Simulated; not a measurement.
```xyz
5
charge 0, multiplicity 2
Na   -1.7376   -0.5639    2.4691
N    -0.5449   -0.1794    0.7709
Al    0.4546    0.1474   -0.6464
H     0.4245   -0.8407   -1.9062
H     1.4034    1.4367   -0.6874
```

What structure does this define?

The molecule is AlH₂NNa. Its SMILES string is `[Na][N][AlH2]`. It is an open-shell species. All atoms lie on one plane. Coordination: 1 N linear; 1 Al trigonal planar.

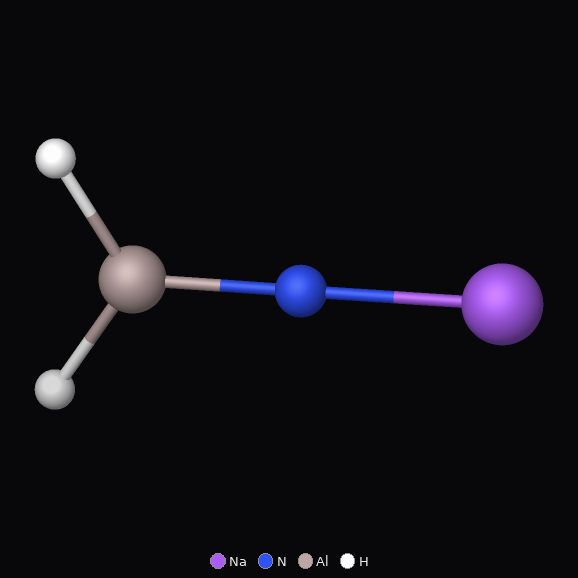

Source: calculation with the program.

Time and hardware: the r2SCAN-D4/def2-TZVPP run behind this (5 atoms in its input) took 8.5 s (wall time) on 2 threads of Arm Neoverse V2. The host was shared, and the program was a development build.
